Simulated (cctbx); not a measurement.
# What bonding does to the structure factors of WO₃

WO₃ (space group Pm3̄m, No. 221), with a = 3.830 Å. Static structure factors of the conventional cell, from a PBE density from GPAW (a 550 eV cutoff and 5 × 5 × 5 k-points), are set against those of free spherical atoms at the same places. The geometry is the one relaxed with PBE. The right panel gives the relative changes of the structure factors for X-rays and for electrons, without the weakest reflections.

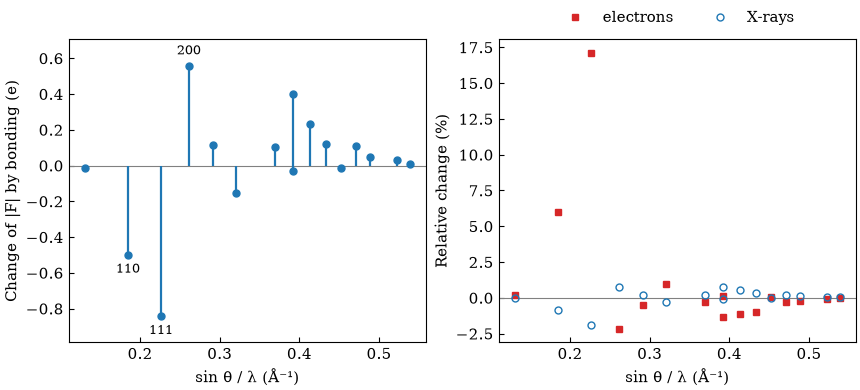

Among the reflections shown the largest change is on 111: |F| goes from 45.08 to 44.23 e, a change of −1.9 %. Electrons feel the nuclei and the electrons together, and at low angles the two nearly cancel, so the same change of density weighs more: for electrons the structure factor of 111 changes by 17.1 %, for X-rays by −1.9 %.

The run says nothing on whether this crystal structure is the stable one.

Unless a measurement is named, the values are calculated.

Wall times in the study that this comes from, which may hold more runs than are used here (WO3), on shared hosts:

| program | run | level | atoms | k-mesh | cutoff | hardware | wall time |
| --- | --- | --- | --- | --- | --- | --- | --- |
| GPAW | SCF and density | PBE | 4 | 5×5×5 | 550 eV | 4 MPI ranks of Arm Neoverse V1 | 7.3 s |
| cctbx | structure factors | – | – | – | – | 1 thread of Arm Neoverse V1 | 0.31 s |

Each time is that of one step. Some steps read the files of earlier runs, which need not all be listed here.
